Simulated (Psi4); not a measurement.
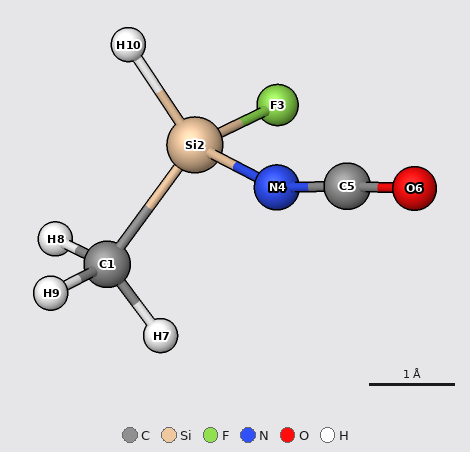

*The structure as given in the input (ball-and-stick view, seen at a tilt; atoms are numbered from 1 in the order of the input).*

## C$_{2}$H$_{4}$FNOSi: single-point calculation

- system: C$_{2}$H$_{4}$FNOSi, SMILES C[SiH](F)N=C=O
- method: MP2/def2-SVP, RHF (Psi4 1.11)

The geometry comes from this level: PBE0-D4/def2-TZVP.

**The input (c2h4fnosi.py)**
```python
import psi4

psi4.set_memory('1600 MB')
psi4.set_num_threads(1)
psi4.set_output_file('c2h4fnosi.out', False)

mol = psi4.geometry("""
C     -1.318900    -0.731800     0.573000
Si     0.243800    -0.552500    -0.384700
F      1.343500    -1.551500     0.196800
N      0.842100     1.034600    -0.218600
C      1.568200     1.980200    -0.298100
O      2.243900     2.924800    -0.355000
H     -1.152000    -0.507500     1.629000
H     -1.705900    -1.750300     0.493100
H     -2.079000    -0.045100     0.192700
H      0.097700    -0.852100    -1.825100
units angstrom
symmetry c1
""")

psi4.set_options({
    'basis': 'def2-SVP',
    'reference': 'rhf',
    'scf_type': 'df',
    'num_frozen_docc': 10,
    'guess': 'sapgau',
})

e_tot, wfn = psi4.energy('mp2', return_wfn=True)
print(f'mp2 energy: {e_tot:.10f} Eh')
```

Machine: 1 thread of Intel Xeon (Granite Rapids), 176 GiB of memory available, shared host.

Launched with:
```bash
python c2h4fnosi.py
```

**What the program printed**
```
Psi4 1.11 release

   => Loading Basis Set <=

    Name: DEF2-SVP
    Role: ORBITAL
    Keyword: BASIS

         ---------------------------------------------------------
                                   SCF
                              RHF Reference
                        1 Threads,   1525 MiB Core
         ---------------------------------------------------------

  ==> Geometry <==

    Molecular point group: c1
    Full point group: C1

    Geometry (in Angstrom), charge = 0, multiplicity = 1:

       Center              X                  Y                   Z               Mass
    ------------   -----------------  -----------------  -----------------  -----------------
         C           -2.063082885758    -0.999762920732     0.687002344098    12.000000000000
         SI          -0.500382885758    -0.820462920732    -0.270697655902    27.976926534650
         F            0.599317114242    -1.819462920732     0.310802344098    18.998403162730
         N            0.097917114242     0.766637079268    -0.104597655902    14.003074004430
         C            0.824017114242     1.712237079268    -0.184097655902    12.000000000000
         O            1.499717114242     2.656837079268    -0.240997655902    15.994914619570
         H           -1.896182885758    -0.775462920732     1.743002344098     1.007825032230
         H           -2.450082885758    -2.018262920732     0.607102344098     1.007825032230
         H           -2.823182885758    -0.313062920732     0.306702344098     1.007825032230
         H           -0.646482885758    -1.120062920732    -1.711097655902     1.007825032230

  Running in c1 symmetry.

  Rotational constants: A =      0.20679  B =      0.05075  C =      0.04343 [cm^-1]
  Rotational constants: A =   6199.52845  B =   1521.32489  C =   1302.12835 [MHz]
  Nuclear repulsion =  278.557846040718971

  Charge       = 0
  Multiplicity = 1
  Electrons    = 54
  Nalpha       = 27
  Nbeta        = 27

  ==> Algorithm <==

  SCF Algorithm Type is DF.
  DIIS enabled.
  MOM disabled.
  Fractional occupation disabled.
  Guess Type is SAPGAU.
  Energy threshold   = 1.00e-08
  Density threshold  = 1.00e-08
  Integral threshold = 1.00e-12

  ==> Primary Basis <==

  Basis Set: DEF2-SVP
    Blend: DEF2-SVP
    Number of shells: 50
    Number of basis functions: 108
    Number of Cartesian functions: 114
    Spherical Harmonics?: true
    Max angular momentum: 2

   => Loading Basis Set <=

    Name: (DEF2-SVP AUX)
    Role: JKFIT
    Keyword: DF_BASIS_SCF

   => Loading Basis Set <=

    Name: SAP_HELFEM_LARGE
    Role: ORBITAL
    Keyword: SAPGAU_BASIS

  ==> Integral Setup <==

  DFHelper Memory: AOs need 0.051 GiB; user supplied 1.118 GiB.
  SCF_SUBTYPE=INCORE selected. In-core MEM_DF algorithm will be used.
  Using in-core AOs.

  ==> MemDFJK: Density-Fitted J/K Matrices <==

    J tasked:                   Yes
    K tasked:                   Yes
    wK tasked:                   No
    Memory [MiB]:              1144
    Algorithm:                 Core
    Schwarz Cutoff:           1E-12
    Mask sparsity (%):       7.9390
    Fitting Condition:        1E-10

   => Auxiliary Basis Set <=

  Basis Set: (DEF2-SVP AUX)
    Blend: DEF2-UNIVERSAL-JKFIT
    Number of shells: 187
    Number of basis functions: 581
    Number of Cartesian functions: 692
    Spherical Harmonics?: true
    Max angular momentum: 4

  Minimum eigenvalue in the overlap matrix is 3.0506942522E-03.
  Reciprocal condition number of the overlap matrix is 5.7661109956E-04.
    Using symmetric orthogonalization.

  ==> Pre-Iterations <==

   -------------------------------------------------------
    Irrep   Nso     Nmo     Nalpha   Nbeta   Ndocc  Nsocc
   -------------------------------------------------------
     A        108     108      27      27      27       0
   -------------------------------------------------------
    Total     108     108      27      27      27       0
   -------------------------------------------------------

  ==> Iterations <==

                           Total Energy        Delta E     RMS |[F,P]|

   @DF-RHF iter   1:  -594.76739633444834   -5.94767e+02   1.12118e-02 ADIIS/DIIS
   @DF-RHF iter   2:  -595.37598148702966   -6.08585e-01   5.56432e-03 ADIIS/DIIS
   @DF-RHF iter   3:  -595.53747630624787   -1.61495e-01   1.53424e-03 ADIIS/DIIS
   @DF-RHF iter   4:  -595.54848955489229   -1.10132e-02   3.96579e-04 ADIIS/DIIS
   @DF-RHF iter   5:  -595.54935142983436   -8.61875e-04   9.06991e-05 DIIS
   @DF-RHF iter   6:  -595.54941328408461   -6.18543e-05   3.58858e-05 DIIS
   @DF-RHF iter   7:  -595.54942156470133   -8.28062e-06   7.47645e-06 DIIS
   @DF-RHF iter   8:  -595.54942213334618   -5.68645e-07   2.25573e-06 DIIS
   @DF-RHF iter   9:  -595.54942220040493   -6.70587e-08   6.89755e-07 DIIS
   @DF-RHF iter  10:  -595.54942220753412   -7.12919e-09   3.22389e-07 DIIS
   @DF-RHF iter  11:  -595.54942220988630   -2.35218e-09   1.43926e-07 DIIS
   @DF-RHF iter  12:  -595.54942221047168   -5.85374e-10   5.60360e-08 DIIS
   @DF-RHF iter  13:  -595.54942221055103   -7.93534e-11   1.56083e-08 DIIS
   @DF-RHF iter  14:  -595.54942221055546   -4.43379e-12   3.58230e-09 DIIS
  Energy and wave function converged.

  ==> Post-Iterations <==

    Orbital Energies [Eh]
    ---------------------

    Doubly Occupied:

       1A    -68.834714     2A    -26.281742     3A    -20.612627
       4A    -15.584408     5A    -11.423959     6A    -11.231619
       7A     -6.195999     8A     -4.308700     9A     -4.307207
      10A     -4.305827    11A     -1.566352    12A     -1.458894
      13A     -1.250742    14A     -0.966776    15A     -0.835380
      16A     -0.736880    17A     -0.718486    18A     -0.680002
      19A     -0.673496    20A     -0.658530    21A     -0.652648
      22A     -0.590856    23A     -0.575382    24A     -0.555440
      25A     -0.502866    26A     -0.465357    27A     -0.444065

    Virtual:

      28A      0.160048    29A      0.164472    30A      0.196964
      31A      0.199453    32A      0.238556    33A      0.241908
      34A      0.248131    35A      0.277667    36A      0.307238
      37A      0.336994    38A      0.349161    39A      0.499580
      40A      0.516098    41A      0.570686    42A      0.586400
      43A      0.626162    44A      0.641480    45A      0.647449
      46A      0.692935    47A      0.716253    48A      0.720181
      49A      0.798790    50A      0.810214    51A      0.826702
      52A      0.866153    53A      0.897404    54A      0.901483
      55A      0.989919    56A      1.038814    57A      1.096987
      58A      1.128449    59A      1.152336    60A      1.161147
      61A      1.177659    62A      1.258279    63A      1.377118
      64A      1.378709    65A      1.447508    66A      1.474930
      67A      1.484467    68A      1.550534    69A      1.586405
      70A      1.605571    71A      1.659599    72A      1.785789
      73A      1.793059    74A      1.797902    75A      1.828353
      76A      1.846658    77A      1.867040    78A      1.904485
      79A      1.978390    80A      2.025432    81A      2.036588
      82A      2.082327    83A      2.131981    84A      2.252596
      85A      2.262349    86A      2.382257    87A      2.519440
      88A      2.543021    89A      2.577477    90A      2.742528
      91A      2.753577    92A      2.899287    93A      2.958045
      94A      3.006645    95A      3.008079    96A      3.026616
      97A      3.133661    98A      3.256899    99A      3.265161
     100A      3.457370   101A      3.461566   102A      3.557861
     103A      3.561741   104A      3.757293   105A      3.818255
     106A      3.854074   107A      3.967473   108A      4.238068

    Final Occupation by Irrep:
              A
    DOCC [    27 ]
    NA   [    27 ]
    NB   [    27 ]

  @DF-RHF Final Energy:  -595.54942221055546

   => Energetics <=

    Nuclear Repulsion Energy =            278.5578460407189709
    One-Electron Energy =               -1375.3766267002097266
    Two-Electron Energy =                 501.2693584489353498
    Total Energy =                       -595.5494222105554627

Computation Completed

Properties will be evaluated at   0.000000,   0.000000,   0.000000 [a0]

Properties computed using the SCF density matrix

 Multipole Moments:

 ------------------------------------------------------------------------------------
     Multipole            Electronic (a.u.)      Nuclear  (a.u.)        Total (a.u.)
 ------------------------------------------------------------------------------------

 L = 1.  Multiply by 2.5417464519 to convert [e a0] to [Debye]
 Dipole X            :          6.9140343           -7.8965529           -0.9825185
 Dipole Y            :          1.8763678           -2.2534941           -0.3771262
 Dipole Z            :         -0.6689560            0.5866212           -0.0823347
 Magnitude           :                                                    1.0556258

 ------------------------------------------------------------------------------------

	total time  =          1 seconds =       0.02 minutes

  //>>>>>>>>>>>>>>>>>>>>>>>>>>>>>>>>>>>//
  //               DFMP2               //
  //<<<<<<<<<<<<<<<<<<<<<<<<<<<<<<<<<<<//

   => Loading Basis Set <=

    Name: (DEF2-SVP AUX)
    Role: RIFIT
    Keyword: DF_BASIS_MP2

	 --------------------------------------------------------
	                          DF-MP2
	      2nd-Order Density-Fitted Moller-Plesset Theory
	              RMP2 Wavefunction,   1 Threads

	 --------------------------------------------------------

   => Auxiliary Basis Set <=

  Basis Set: (DEF2-SVP AUX)
    Blend: DEF2-SVP-RI
    Number of shells: 124
    Number of basis functions: 358
    Number of Cartesian functions: 408
    Spherical Harmonics?: true
    Max angular momentum: 3

	 --------------------------------------------------------
	                 NBF =   108, NAUX =   358
	 --------------------------------------------------------
	   CLASS    FOCC     OCC    AOCC    AVIR     VIR    FVIR
	   PAIRS      10      27      17      81      81       0
	 --------------------------------------------------------

	-----------------------------------------------------------
	 ==================> DF-MP2 Energies <====================
	-----------------------------------------------------------
	 Reference Energy          =    -595.5494222105554627 [Eh]
	 Singles Energy            =      -0.0000000000000000 [Eh]
	 Same-Spin Energy          =      -0.2293695035294752 [Eh]
	 Opposite-Spin Energy      =      -0.6458647005233076 [Eh]
	 Correlation Energy        =      -0.8752342040527827 [Eh]
	 Total Energy              =    -596.4246564146081937 [Eh]
	-----------------------------------------------------------
	 ================> DF-SCS-MP2 Energies <==================
	-----------------------------------------------------------
	 SCS Same-Spin Scale       =       0.3333333333333333 [-]
	 SCS Opposite-Spin Scale   =       1.2000000000000000 [-]
	 SCS Same-Spin Energy      =      -0.0764565011764917 [Eh]
	 SCS Opposite-Spin Energy  =      -0.7750376406279691 [Eh]
	 SCS Correlation Energy    =      -0.8514941418044608 [Eh]
	 SCS Total Energy          =    -596.4009163523599000 [Eh]
	-----------------------------------------------------------

	total time  =          0 seconds =       0.00 minutes
```

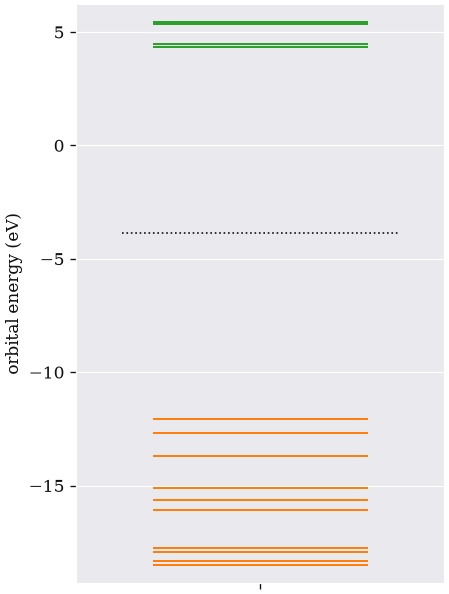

*Orbital energies near the frontier (SCF reference); the dotted line parts filled from empty levels, and levels within 0.02 eV of each other stand side by side.*

Highest filled −12.08 eV, lowest empty 4.36 eV, 16.44 eV apart.

**Summary**

```json
{"quantity": "outcome", "value": "converged"}
{"quantity": "total energy", "value": "−596.424656 hartree"}
{"quantity": "SCF energy", "value": "−595.549422 hartree"}
{"quantity": "MP2 energy", "value": "−596.424656 hartree"}
{"quantity": "correlation energy", "value": "−0.875234 hartree"}
{"quantity": "basis functions", "value": "108"}
{"quantity": "HOMO of the SCF reference", "value": "−12.08 eV"}
{"quantity": "LUMO of the SCF reference", "value": "4.36 eV"}
{"quantity": "wall time", "value": "2.1 s"}
{"quantity": "peak memory", "value": "0.24 GiB"}
```
